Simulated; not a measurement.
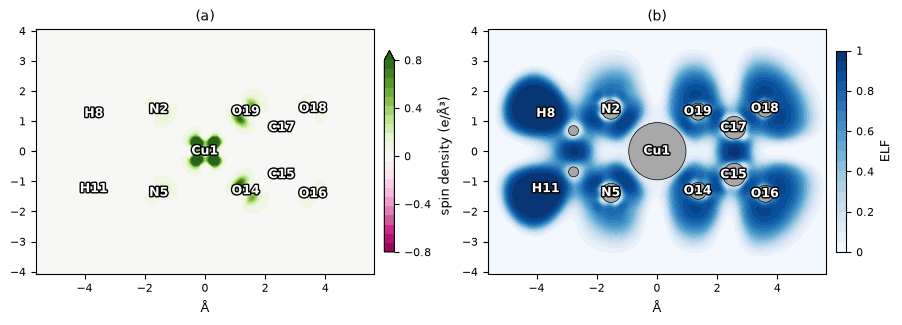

C$_{4}$H$_{8}$CuN$_{2}$O$_{4}$ (doublet). (a) spin density; (b) ELF on the plane of atoms N2, Cu1 and N5. Grey discs cover the atomic cores in the ELF map.

Geometry: r2SCAN-D4/def2-SVP.

Theory: UKS PBE0-D4/def2-TZVP.

```yaml
atoms:
  - { symbol: Cu, position_ang: [-0.4616, -0.4607, -0.0165] }
  - { symbol: N, position_ang: [1.6026, -0.3541, -0.0193] }
  - { symbol: C, position_ang: [1.9940, 1.0286, -0.3236] }
  - { symbol: C, position_ang: [1.0252, 1.9820, 0.3759] }
  - { symbol: N, position_ang: [-0.3496, 1.6025, 0.0255] }
  - { symbol: H, position_ang: [1.9427, -0.6617, 0.8950] }
  - { symbol: H, position_ang: [1.9505, -1.0355, -0.6963] }
  - { symbol: H, position_ang: [3.0341, 1.2625, -0.0357] }
  - { symbol: H, position_ang: [1.9210, 1.1664, -1.4156] }
  - { symbol: H, position_ang: [1.1341, 1.8804, 1.4688] }
  - { symbol: H, position_ang: [1.2690, 3.0285, 0.1211] }
  - { symbol: H, position_ang: [-0.6316, 1.9650, -0.8884] }
  - { symbol: H, position_ang: [-1.0485, 1.9352, 0.6923] }
  - { symbol: O, position_ang: [-2.3482, -0.4846, 0.0579] }
  - { symbol: C, position_ang: [-2.8210, -1.7105, 0.0225] }
  - { symbol: O, position_ang: [-3.9990, -1.9904, 0.0675] }
  - { symbol: C, position_ang: [-1.7193, -2.8151, -0.0841] }
  - { symbol: O, position_ang: [-2.0028, -3.9920, -0.1378] }
  - { symbol: O, position_ang: [-0.4917, -2.3464, -0.1093] }
```

Question: Interpret the plot.

Answer: The section cuts through Cu, N, H, O and C sites.
C–O (1.21 Å): the ELF peaks at about 0.85 between the atoms; a multiple bond.
Cu–O (1.89 Å): the ELF peaks at about 0.85 in the valence shell of O, 0.6 Å from its nucleus, and is about 0.20 at the midpoint.
Cu–N (2.07 Å): the ELF peaks at about 0.95 in the valence shell of N, 0.6 Å from its nucleus, and is about 0.25 at the midpoint.
C–O (1.31 Å): the ELF peaks at about 0.90 between the atoms (a polar covalent bond).
The ELF also peaks beside O16 and O18, away from the bonds: non-bonding electrons, paired or unpaired.
The unpaired spin (1 electron) lies mostly on Cu1 (about 0.5), O14 (about 0.2) and O19 (about 0.2), in electrons by Hirshfeld's partition.

Timing: the PBE0-D4/def2-TZVP single point behind this (19 atoms in its input) took 3 s of wall time on one NVIDIA H100 GPU, with 2 threads of AMD EPYC 7R13. The command was `dft run in.yaml --threads 2 --pin off --events-out ev --progress --plain --max-ram 22528MiB --backend cuda --devices 0, --max-vram 18GiB`. The host and GPU were shared, and the program was a development build.
